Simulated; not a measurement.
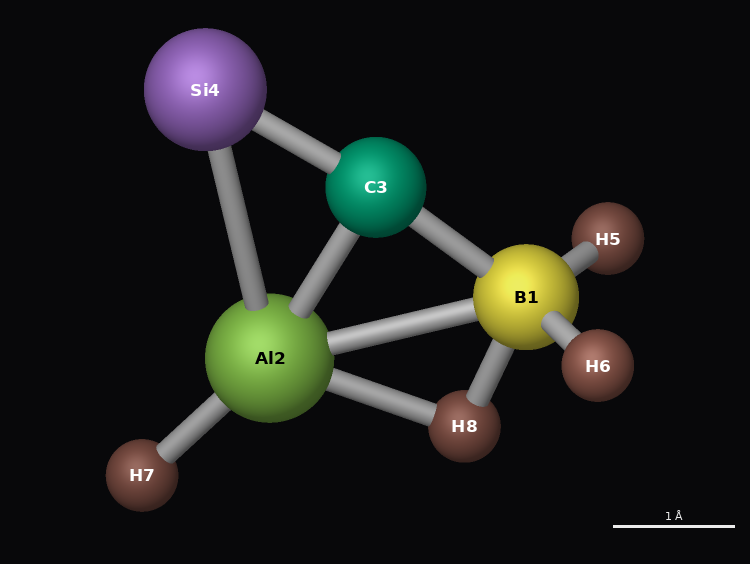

The atoms are numbered. Computed geometry: PBE0-D4/def2-TZVP optimisation. No frequency run is at hand to confirm it as a minimum.

Question: Which bond is the longest?

Answer: Al2–Si4, 2.628 Å.

Question: What is the dihedral angle C3–B1–Al2–Si4?

Answer: 0° in size, that is syn (eclipsed).

Run time: the PBE0-D4/def2-TZVP run behind this (8 atoms in its input) took 25 s of wall time on 2 threads of Arm Neoverse V2. The host was shared, and the program was a development build.
